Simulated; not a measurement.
## Run report: GePbS$_{2}$, molecular dynamics (part 1 of 2)

The run: molecular dynamics of GePbS$_{2}$ (R-3m, 4 atoms in the cell). Method and program: DFT, PBEsol, plane waves, PAW, no spin polarisation.

The structure was built on a prototype by a generator; it need not be a known phase. The geometry comes from this level: r2SCAN. It belongs to a series of runs on one base structure; here: NVT, Nosé–Hoover thermostat at 800 K.

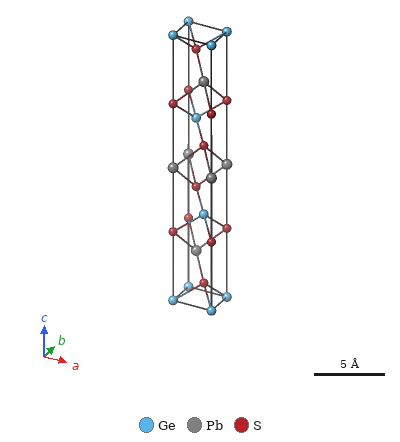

The structure as given in the input (ball-and-stick view of the cell 3 times as large as that of the calculation, set on its symmetry axes, seen slightly off an axis). An atom can appear more than once, as a periodic image. Near neighbours in the periodic cell (some may lie outside the picture): Ge has 6 S at 2.75 Å; Pb has 6 S at 2.95 Å; S has 3 Ge at 2.75 Å and 3 Pb at 2.95 Å.

### Input
```yaml
crystal:
  lattice:
    - [2.0046970688, 1.1574123923, 6.6252422554]
    - [-2.0046970688, 1.1574123923, 6.6252422554]
    - [0.0, -2.3148247846, 6.6252422554]
  atoms:
    - { symbol: Ge, position: [1.0, 0.0, 0.0] }
    - { symbol: Pb, position: [0.5, 0.5, 0.5] }
    - { symbol: S, position: [0.2589414227, 0.2589414227, 0.2589414227] }
    - { symbol: S, position: [0.7410585773, 0.7410585773, 0.7410585773] }
kpoints:
  mp_grid: { grid: [4, 4, 4] }
hamiltonian:
  xc: pbesol
scf:
  occupations: { method: fermi_dirac, width: 0.069 }
md:
  ensemble: nvt_nose_hoover
  temperature: 800
  timestep: 1.0
  n_steps: 40
  initial_velocities: maxwell_boltzmann
  seed: 4737
```

Hardware: 4 threads of Arm Neoverse V1, 112 GiB of memory available, shared host.

Launch command:
```bash
dft run input.yaml --threads 4 --pin off --max-ram 3686MiB --backend cpu --events-out ev --progress --plain --runs-dir out
```

### The program's output
```
Warning: md: disabling space-group detection — thermal motion breaks the input geometry's symmetry, so no spatial operation reduces the k-mesh or symmetrises the density; time reversal is kept, so that k and −k are solved as one point where they differ and the mesh holds both, and exact exchange and, on two spinor components, a DFT+U term hold to it where the run has them: on two components no moment then forms, and a state that bears one, which a typed moment (crystal.atoms[].spin; refused beside efield: under a hybrid functional) reaches, can lie lower, under hf by electronvolts; crystal.symmetry.detect: false (a key that needs symmetry detection or time reversal refuses this as the deck is read) with time_reversal: false beside it drops time reversal too
basis.fft_grid_basis auto: the FFT boxes are laid along the combinations [[1, 0, -1], [0, 1, -1], [0, 0, 1]] of the cell's own vectors, 4.009, 4.009 and 7.018 Å long. The dense box has 27×27×48 points. Along the cell's own vectors, as sized, it would have 48×48×48, 3.16 times as many. Of the 12 symmetry operations that the crystal satisfies within crystal.symmetry.tolerance (time reversal apart; of a slab, those that keep its plane) the dense box along the cell's own vectors carries 12, and the one as laid loses 8 of those. basis.fft_grid_basis: typed keeps the cell's own vectors: state it where this run's energies or levels are differenced outside the engine with another run's, or held beside a run that keeps those vectors.
Engine: dft, aarch64-unknown-linux-gnu
Pseudopotentials: kind: paw
Pseudopotential: Ge, paw, valence charge 14, recommended cutoff 420 eV (normal), Ge.paw
Pseudopotential: Pb, paw, valence charge 14, recommended cutoff 420 eV (normal), Pb.paw
Pseudopotential: S, paw, valence charge 6, recommended cutoff 420 eV (normal), S.paw
Functional definition: PBEsol
  exchange = pbesol_x
  correlation = pbesol_c
Crystal: 4 atoms, lattice volume = 92.234 Å³
Basis set: ecut = 420 eV, 1799 PW (Γ), FFT grids on a1−a3, a2−a3, a3, exchange–correlation on 54×54×96 points (8 copies of the dense FFT grid, shifted against one another)
Bands: 24, of which v1, the nominal top of the filled ones, is band 20 counted from 1 (19 counted from 0)
Symmetry: 1 space group operations
k-points: 36 of 64 (time reversal used)
Non-local potential: Ge, projectors of the file, l = 0: 2, l = 1: 2, l = 2: 3, l = 3: 1
Non-local potential: Pb, projectors of the file, l = 0: 2, l = 1: 2, l = 2: 2, l = 3: 2
Non-local potential: S, projectors of the file, l = 0: 2, l = 1: 2, l = 2: 2
PAW form: soft (Blöchl's): semilocal exchange-correlation on the pseudo side does not see the compensation charge
PAW frozen core: Ge, regenerated for the run's functional, and the local potential with it (the file was generated under x = pbe(κ = 0.804, μ = 0.2195149727645171), c = pbe(β = 0.06672455060314922))
PAW frozen core: Pb, regenerated for the run's functional, and the local potential with it (the file was generated under x = pbe(κ = 0.804, μ = 0.2195149727645171), c = pbe(β = 0.06672455060314922))
PAW frozen core: S, regenerated for the run's functional, and the local potential with it (the file was generated under x = pbe(κ = 0.804, μ = 0.2195149727645171), c = pbe(β = 0.06672455060314922))
PAW one-centre angular grid: Ge, 590 points (default); XC on 64 Gauss nodes
PAW one-centre angular grid: Pb, 590 points (default); XC on 64 Gauss nodes
PAW one-centre angular grid: S, 110 points (default); XC on 64 Gauss nodes
Initial density: superposition of atomic densities (neutral atoms: chi_scale 0, normalization atom), corrected by the library's trained network
Initial wavefunctions: pseudopotential atomic-orbital guess
Functional: x = pbesol(κ = 0.804, μ = 0.12345679012345678), c = pbesol(β = 0.046)
SCF iter   1: F=—  HF=-17779.754344 eV  |F-HF|=—  |Δ(HF+E_count)|=         —  Δρ=4.22e-3  dr2=2.93e-2  ethr=1.77e-3  ⟨swp⟩=5.9  Hψ=3885  notcnv=0
preconditioner: auto → Kerker (q_TF=auto, 2.374 Å⁻¹)  [metal: Δε(μ)=0.117 eV  Ē_g=12.062 eV  σ=0.069 eV  W_gap=0.35  n_scr=22 (ndim 8)  ℏωp=21.2 eV  f_vac=0.000  D(μ)=0.85/eV (n_scr^D=2)]
SCF iter   2: F=—  HF=-17779.745116 eV  |F-HF|=—  |Δ(HF+E_count)|=   9.23e-3  Δρ=1.85e-3  dr2=5.53e-3  ethr=7.31e-5  ⟨swp⟩=1.9  Hψ=1274  notcnv=0
SCF iter   3: F=—  HF=-17779.743763 eV  |F-HF|=—  |Δ(HF+E_count)|=   1.35e-3  Δρ=4.49e-4  dr2=2.37e-4  ethr=1.38e-5  ⟨swp⟩=2.0  Hψ=1128  notcnv=0
SCF iter   4: F=—  HF=-17779.743794 eV  |F-HF|=—  |Δ(HF+E_count)|=   3.05e-5  Δρ=1.89e-4  dr2=4.15e-5  ethr=5.93e-7  ⟨swp⟩=2.7  Hψ=1478  notcnv=0
SCF iter   5: F=—  HF=-17779.743775 eV  |F-HF|=—  |Δ(HF+E_count)|=   1.83e-5  Δρ=7.12e-5  dr2=5.85e-6  ethr=1.04e-7  ⟨swp⟩=2.0  Hψ=1587  notcnv=0
SCF iter   6: F=—  HF=-17779.743771 eV  |F-HF|=—  |Δ(HF+E_count)|=   4.62e-6  Δρ=2.75e-5  dr2=7.63e-7  ethr=1.46e-8  ⟨swp⟩=2.0  Hψ=1587  notcnv=0
SCF iter   7: F=—  HF=-17779.743775 eV  |F-HF|=—  |Δ(HF+E_count)|=   4.02e-6  Δρ=5.48e-6  dr2=2.78e-8  ethr=1.91e-9  ⟨swp⟩=2.0  Hψ=1183  notcnv=0
SCF iter   8: F=-17779.743775 eV  HF=-17779.743775 eV  |F-HF|=4.33e-10  |Δ(HF+E_count)|=   3.14e-8  Δρ=1.32e-6  dr2=2.73e-9  ethr=1.00e-11  ⟨swp⟩=5.0  Hψ=3159  notcnv=0
SCF 1 converged in 8 iterations: F = -17779.743775 eV  dr2 = 2.73e-9
  greatest PAW one-centre occupation: 0.999 electrons in one spin orbital (limit 2), on the Ge atom at site 0 (counted from 0), in its partial waves of l = 2
md step     0: t =     0.00 fs  T =   800.0 K  F+E_penalty+E_count = -17779.74377472 eV  E_kin = 0.310224 eV  conserved = -17779.43355072 eV  (8 SCF iters)
Initial density: handed on by an earlier stage of this run
Initial wavefunctions: those handed on with the density
iter 1 solved again at ethr=3.17e-7 eV; its pass at ethr=3.10e-3 eV (dr2=1.27e-4 eV) is discarded
SCF iter   1: F=—  HF=-17779.743916 eV  |F-HF|=—  |Δ(HF+E_count)|=         —  Δρ=2.91e-4  dr2=1.22e-4  ethr=3.17e-7  ⟨swp⟩=3.0  Hψ=5076  notcnv=0
preconditioner: auto → Kerker (q_TF=auto, 2.374 Å⁻¹)  [metal: Δε(μ)=0.030 eV  Ē_g=12.091 eV  σ=0.069 eV  W_gap=0.11  n_scr=22 (ndim 8)  ℏωp=21.2 eV  f_vac=0.000  D(μ)=0.81/eV (n_scr^D=2)]
SCF iter   2: F=—  HF=-17779.743901 eV  |F-HF|=—  |Δ(HF+E_count)|=   1.59e-5  Δρ=1.78e-4  dr2=5.10e-5  ethr=3.05e-7  ⟨swp⟩=1.0  Hψ=864  notcnv=0
SCF iter   3: F=—  HF=-17779.743860 eV  |F-HF|=—  |Δ(HF+E_count)|=   4.06e-5  Δρ=3.27e-5  dr2=3.02e-6  ethr=1.27e-7  ⟨swp⟩=2.0  Hψ=1045  notcnv=0
SCF iter   4: F=—  HF=-17779.743859 eV  |F-HF|=—  |Δ(HF+E_count)|=   1.17e-6  Δρ=1.59e-5  dr2=4.51e-7  ethr=7.54e-9  ⟨swp⟩=2.0  Hψ=1587  notcnv=0
SCF iter   5: F=—  HF=-17779.743859 eV  |F-HF|=—  |Δ(HF+E_count)|=   1.30e-7  Δρ=7.73e-6  dr2=1.23e-7  ethr=1.13e-9  ⟨swp⟩=2.0  Hψ=1464  notcnv=0
SCF iter   6: F=—  HF=-17779.743859 eV  |F-HF|=—  |Δ(HF+E_count)|=   1.21e-8  Δρ=2.70e-6  dr2=2.79e-8  ethr=3.07e-10  ⟨swp⟩=3.0  Hψ=1400  notcnv=0
SCF iter   7: F=-17779.743859 eV  HF=-17779.743859 eV  |F-HF|=7.46e-10  |Δ(HF+E_count)|=   2.56e-9  Δρ=9.79e-7  dr2=2.34e-9  ethr=1.00e-11  ⟨swp⟩=3.6  Hψ=3250  notcnv=0
SCF 2 converged in 7 iterations: F = -17779.743859 eV  dr2 = 2.34e-9
md step     1: t =     1.00 fs  T =   800.2 K  F+E_penalty+E_count = -17779.74385859 eV  E_kin = 0.310307 eV  conserved = -17779.43355162 eV  (7 SCF iters)
[... from here on the SCF iterations and repeated set-up lines of each step are left out, up to the last step ...]
SCF 3 converged in 7 iterations: F = -17779.743556 eV  dr2 = 2.31e-9
md step     2: t =     2.00 fs  T =   799.4 K  F+E_penalty+E_count = -17779.74355626 eV  E_kin = 0.310004 eV  conserved = -17779.43355249 eV  (7 SCF iters)
SCF 4 converged in 7 iterations: F = -17779.742858 eV  dr2 = 1.69e-9
md step     3: t =     3.00 fs  T =   797.6 K  F+E_penalty+E_count = -17779.74285756 eV  E_kin = 0.309304 eV  conserved = -17779.43355340 eV  (7 SCF iters)
SCF 5 converged in 7 iterations: F = -17779.741753 eV  dr2 = 1.78e-9
md step     4: t =     4.00 fs  T =   794.8 K  F+E_penalty+E_count = -17779.74175297 eV  E_kin = 0.308199 eV  conserved = -17779.43355434 eV  (7 SCF iters)
SCF 6 converged in 3 iterations: F = -17779.740234 eV  dr2 = 3.01e-10
md step     5: t =     5.00 fs  T =   790.9 K  F+E_penalty+E_count = -17779.74023381 eV  E_kin = 0.306679 eV  conserved = -17779.43355524 eV  (3 SCF iters)
SCF 7 converged in 3 iterations: F = -17779.738292 eV  dr2 = 6.00e-10
md step     6: t =     6.00 fs  T =   785.9 K  F+E_penalty+E_count = -17779.73829245 eV  E_kin = 0.304739 eV  conserved = -17779.43355608 eV  (3 SCF iters)
SCF 8 converged in 2 iterations: F = -17779.735923 eV  dr2 = 2.05e-9
md step     7: t =     7.00 fs  T =   779.7 K  F+E_penalty+E_count = -17779.73592266 eV  E_kin = 0.302371 eV  conserved = -17779.43355684 eV  (2 SCF iters)
SCF 9 converged in 2 iterations: F = -17779.733120 eV  dr2 = 2.81e-9
md step     8: t =     8.00 fs  T =   772.5 K  F+E_penalty+E_count = -17779.73311986 eV  E_kin = 0.299571 eV  conserved = -17779.43355750 eV  (2 SCF iters)
SCF 10 converged in 2 iterations: F = -17779.729882 eV  dr2 = 2.23e-9
md step     9: t =     9.00 fs  T =   764.2 K  F+E_penalty+E_count = -17779.72988151 eV  E_kin = 0.296338 eV  conserved = -17779.43355801 eV  (2 SCF iters)
SCF 11 converged in 7 iterations: F = -17779.726207 eV  dr2 = 1.54e-9
md step    10: t =    10.00 fs  T =   754.7 K  F+E_penalty+E_count = -17779.72620733 eV  E_kin = 0.292672 eV  conserved = -17779.43355840 eV  (7 SCF iters)
SCF 12 converged in 3 iterations: F = -17779.722100 eV  dr2 = 7.39e-10
md step    11: t =    11.00 fs  T =   744.2 K  F+E_penalty+E_count = -17779.72209965 eV  E_kin = 0.288576 eV  conserved = -17779.43355865 eV  (3 SCF iters)
SCF 13 converged in 2 iterations: F = -17779.717564 eV  dr2 = 3.59e-9
md step    12: t =    12.00 fs  T =   732.5 K  F+E_penalty+E_count = -17779.71756356 eV  E_kin = 0.284055 eV  conserved = -17779.43355868 eV  (2 SCF iters)
SCF 14 converged in 3 iterations: F = -17779.712607 eV  dr2 = 4.87e-10
md step    13: t =    13.00 fs  T =   719.8 K  F+E_penalty+E_count = -17779.71260707 eV  E_kin = 0.279119 eV  conserved = -17779.43355851 eV  (3 SCF iters)
SCF 15 converged in 2 iterations: F = -17779.707241 eV  dr2 = 1.08e-9
md step    14: t =    14.00 fs  T =   706.0 K  F+E_penalty+E_count = -17779.70724128 eV  E_kin = 0.273779 eV  conserved = -17779.43355817 eV  (2 SCF iters)
SCF 16 converged in 3 iterations: F = -17779.701480 eV  dr2 = 1.09e-10
md step    15: t =    15.00 fs  T =   691.2 K  F+E_penalty+E_count = -17779.70148041 eV  E_kin = 0.268050 eV  conserved = -17779.43355763 eV  (3 SCF iters)
SCF 17 converged in 2 iterations: F = -17779.695342 eV  dr2 = 5.32e-10
md step    16: t =    16.00 fs  T =   675.5 K  F+E_penalty+E_count = -17779.69534185 eV  E_kin = 0.261950 eV  conserved = -17779.43355688 eV  (2 SCF iters)
SCF 18 converged in 2 iterations: F = -17779.688846 eV  dr2 = 1.30e-9
md step    17: t =    17.00 fs  T =   658.9 K  F+E_penalty+E_count = -17779.68884615 eV  E_kin = 0.255500 eV  conserved = -17779.43355594 eV  (2 SCF iters)
SCF 19 converged in 2 iterations: F = -17779.682017 eV  dr2 = 9.92e-10
md step    18: t =    18.00 fs  T =   641.4 K  F+E_penalty+E_count = -17779.68201708 eV  E_kin = 0.248725 eV  conserved = -17779.43355480 eV  (2 SCF iters)
SCF 20 converged in 2 iterations: F = -17779.674882 eV  dr2 = 5.85e-10
md step    19: t =    19.00 fs  T =   623.2 K  F+E_penalty+E_count = -17779.67488154 eV  E_kin = 0.241652 eV  conserved = -17779.43355346 eV  (2 SCF iters)
SCF 21 converged in 6 iterations: F = -17779.667470 eV  dr2 = 4.29e-10
md step    20: t =    20.00 fs  T =   604.2 K  F+E_penalty+E_count = -17779.66746959 eV  E_kin = 0.234312 eV  conserved = -17779.43355191 eV  (6 SCF iters)
SCF 22 converged in 2 iterations: F = -17779.659814 eV  dr2 = 1.41e-9
md step    21: t =    21.00 fs  T =   584.7 K  F+E_penalty+E_count = -17779.65981437 eV  E_kin = 0.226738 eV  conserved = -17779.43355016 eV  (2 SCF iters)
SCF 23 converged in 2 iterations: F = -17779.651952 eV  dr2 = 2.74e-9
md step    22: t =    22.00 fs  T =   564.7 K  F+E_penalty+E_count = -17779.65195213 eV  E_kin = 0.218966 eV  conserved = -17779.43354819 eV  (2 SCF iters)
SCF 24 converged in 2 iterations: F = -17779.643922 eV  dr2 = 2.47e-9
md step    23: t =    23.00 fs  T =   544.2 K  F+E_penalty+E_count = -17779.64392213 eV  E_kin = 0.211037 eV  conserved = -17779.43354603 eV  (2 SCF iters)
SCF 25 converged in 2 iterations: F = -17779.635767 eV  dr2 = 3.09e-9
md step    24: t =    24.00 fs  T =   523.5 K  F+E_penalty+E_count = -17779.63576662 eV  E_kin = 0.202992 eV  conserved = -17779.43354371 eV  (2 SCF iters)
SCF 26 converged in 3 iterations: F = -17779.627531 eV  dr2 = 5.94e-11
md step    25: t =    25.00 fs  T =   502.5 K  F+E_penalty+E_count = -17779.62753074 eV  E_kin = 0.194877 eV  conserved = -17779.43354121 eV  (3 SCF iters)
SCF 27 converged in 2 iterations: F = -17779.619262 eV  dr2 = 1.55e-9
md step    26: t =    26.00 fs  T =   481.6 K  F+E_penalty+E_count = -17779.61926246 eV  E_kin = 0.186739 eV  conserved = -17779.43353851 eV  (2 SCF iters)
SCF 28 converged in 2 iterations: F = -17779.611012 eV  dr2 = 2.50e-9
md step    27: t =    27.00 fs  T =   460.6 K  F+E_penalty+E_count = -17779.61101246 eV  E_kin = 0.178629 eV  conserved = -17779.43353562 eV  (2 SCF iters)
SCF 29 converged in 2 iterations: F = -17779.602834 eV  dr2 = 1.24e-9
md step    28: t =    28.00 fs  T =   439.9 K  F+E_penalty+E_count = -17779.60283394 eV  E_kin = 0.170600 eV  conserved = -17779.43353257 eV  (2 SCF iters)
SCF 30 converged in 2 iterations: F = -17779.594782 eV  dr2 = 2.09e-9
md step    29: t =    29.00 fs  T =   419.6 K  F+E_penalty+E_count = -17779.59478248 eV  E_kin = 0.162707 eV  conserved = -17779.43352936 eV  (2 SCF iters)
SCF 31 converged in 6 iterations: F = -17779.586916 eV  dr2 = 4.16e-10
md step    30: t =    30.00 fs  T =   399.7 K  F+E_penalty+E_count = -17779.58691572 eV  E_kin = 0.155007 eV  conserved = -17779.43352604 eV  (6 SCF iters)
SCF 32 converged in 3 iterations: F = -17779.579293 eV  dr2 = 2.79e-10
md step    31: t =    31.00 fs  T =   380.5 K  F+E_penalty+E_count = -17779.57929309 eV  E_kin = 0.147559 eV  conserved = -17779.43352260 eV  (3 SCF iters)
SCF 33 converged in 2 iterations: F = -17779.571975 eV  dr2 = 1.00e-9
md step    32: t =    32.00 fs  T =   362.1 K  F+E_penalty+E_count = -17779.57197541 eV  E_kin = 0.140423 eV  conserved = -17779.43351907 eV  (2 SCF iters)
SCF 34 converged in 2 iterations: F = -17779.565024 eV  dr2 = 1.99e-9
md step    33: t =    33.00 fs  T =   344.7 K  F+E_penalty+E_count = -17779.56502439 eV  E_kin = 0.133662 eV  conserved = -17779.43351551 eV  (2 SCF iters)
SCF 35 converged in 2 iterations: F = -17779.558502 eV  dr2 = 2.00e-9
md step    34: t =    34.00 fs  T =   328.4 K  F+E_penalty+E_count = -17779.55850214 eV  E_kin = 0.127335 eV  conserved = -17779.43351195 eV  (2 SCF iters)
SCF 36 converged in 2 iterations: F = -17779.552470 eV  dr2 = 1.49e-9
md step    35: t =    35.00 fs  T =   313.3 K  F+E_penalty+E_count = -17779.55247048 eV  E_kin = 0.121506 eV  conserved = -17779.43350844 eV  (2 SCF iters)
SCF 37 converged in 2 iterations: F = -17779.546990 eV  dr2 = 1.61e-9
```

The PBEsol dynamics run behind this (4 atoms in its input) took 41 s of wall time on 4 threads of Arm Neoverse V1. The machine was shared, so the time is rough. The program was a development build.
